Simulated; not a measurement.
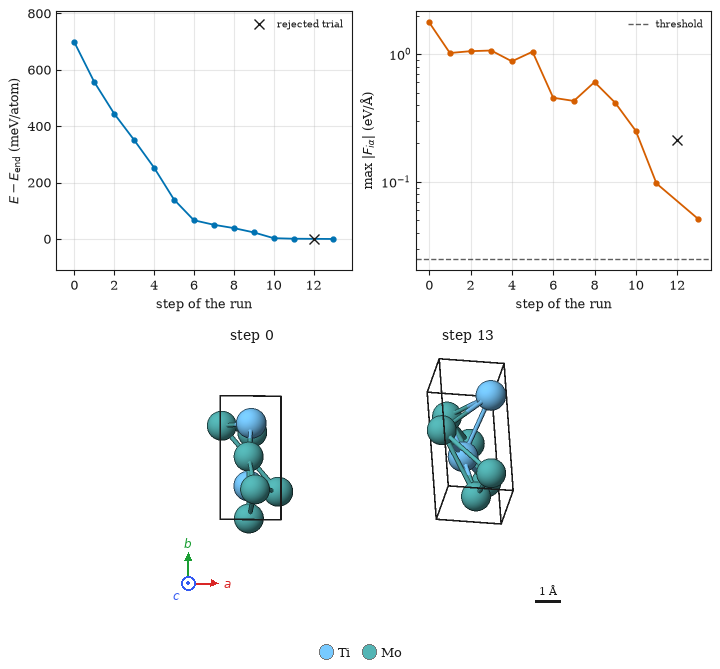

First and last geometry of a relaxation of crystalline TiMo3 (a generated structure, set up in P1) (coarse preliminary run), with the history of the run. A ball-and-stick model of the cell of the calculation, seen along the c axis.

Level of theory: DFT PBE, scalar-relativistic, plane waves, PAW. Set-up: plane-wave cutoff 420 eV; k-point mesh 8 × 4 × 2; occupations gaussian; smearing width 0.2 eV; no spin polarisation; cell and atoms relaxed; force threshold 0.025 eV/Å; at most 60 steps.

What do the curves and the structures tell?

The run was cut off at its time limit before the relaxation converged, so the last structure is only a point on the way. Over 12 accepted moves (13 points after the start) the energy falls by 698 meV per atom. The largest force component goes from 1.8 to 0.051 eV/Å. Pressure: 9.61 GPa at the start and −0.09 GPa at the end. The line search rejected the trial step at point 12 of the run. The largest move relative to the cell is that of a Mo atom, 1.21 Å roughly along −a. Largest moves by element: Mo 1.21 Å, Ti 1.02 Å. The volume changes by −1.6 %, with a 2.518 → 2.704 Å (+7.4 %), b 5.126 → 5.325 Å (+3.9 %), c 10.119 → 9.438 Å (−6.7 %), α 90.5° → 74.7°, β 88.8° → 84.0°, γ 90.5° → 97.7°. Among the contacts that change: Mo–Mo 3.917 → 2.696 Å, Mo–Mo 3.715 → 2.680 Å, Mo–Mo 3.808 → 2.780 Å, Mo–Ti 3.662 → 2.700 Å. New bonds form, among them: Mo–Mo (3.57 → 2.88 Å), Mo–Mo (3.66 → 2.77 Å), Mo–Mo (3.72 → 2.68 Å), Mo–Mo (3.81 → 2.78 Å). The space group stays P1 (No. 1).

```json
{"step": "0", "E − E(0), meV/atom": "0.00", "largest force component, eV/Å": "1.7715", "pressure, GPa": "9.61", "volume, Å³/atom": "16.321", "note": ""}
{"step": "1", "E − E(0), meV/atom": "-141.25", "largest force component, eV/Å": "1.0212", "pressure, GPa": "0.45", "volume, Å³/atom": "16.923", "note": ""}
{"step": "2", "E − E(0), meV/atom": "-253.69", "largest force component, eV/Å": "1.0556", "pressure, GPa": "-1.10", "volume, Å³/atom": "16.939", "note": ""}
{"step": "3", "E − E(0), meV/atom": "-347.05", "largest force component, eV/Å": "1.0681", "pressure, GPa": "-1.16", "volume, Å³/atom": "16.785", "note": ""}
{"step": "4", "E − E(0), meV/atom": "-445.12", "largest force component, eV/Å": "0.8789", "pressure, GPa": "-0.04", "volume, Å³/atom": "16.520", "note": ""}
{"step": "5", "E − E(0), meV/atom": "-558.37", "largest force component, eV/Å": "1.0453", "pressure, GPa": "1.67", "volume, Å³/atom": "16.207", "note": ""}
{"step": "6", "E − E(0), meV/atom": "-631.85", "largest force component, eV/Å": "0.4556", "pressure, GPa": "0.09", "volume, Å³/atom": "16.191", "note": ""}
{"step": "7", "E − E(0), meV/atom": "-647.85", "largest force component, eV/Å": "0.4301", "pressure, GPa": "-0.65", "volume, Å³/atom": "16.206", "note": ""}
{"step": "8", "E − E(0), meV/atom": "-659.64", "largest force component, eV/Å": "0.6044", "pressure, GPa": "-1.15", "volume, Å³/atom": "16.171", "note": ""}
{"step": "9", "E − E(0), meV/atom": "-674.87", "largest force component, eV/Å": "0.4163", "pressure, GPa": "2.20", "volume, Å³/atom": "15.928", "note": ""}
{"step": "10", "E − E(0), meV/atom": "-695.40", "largest force component, eV/Å": "0.2505", "pressure, GPa": "0.95", "volume, Å³/atom": "15.979", "note": ""}
{"step": "11", "E − E(0), meV/atom": "-697.32", "largest force component, eV/Å": "0.0970", "pressure, GPa": "0.09", "volume, Å³/atom": "16.053", "note": ""}
{"step": "12", "E − E(0), meV/atom": "-696.60", "largest force component, eV/Å": "0.2120", "pressure, GPa": "-0.32", "volume, Å³/atom": "16.079", "note": "rejected"}
{"step": "13", "E − E(0), meV/atom": "-698.25", "largest force component, eV/Å": "0.0515", "pressure, GPa": "-0.09", "volume, Å³/atom": "16.060", "note": ""}
```

The PBE cell relaxation behind this (8 atoms in its input) was stopped at its time limit after 9.6 min of wall time on one thread of Arm Neoverse V1, with a peak memory of 0.5 GiB. Launch command: `dft run input.yaml --threads 1 --pin off --max-ram 2560MiB --backend cpu --events-out ev --progress --plain --runs-dir out`. The host was shared, so the time is rough. The program was a development build.
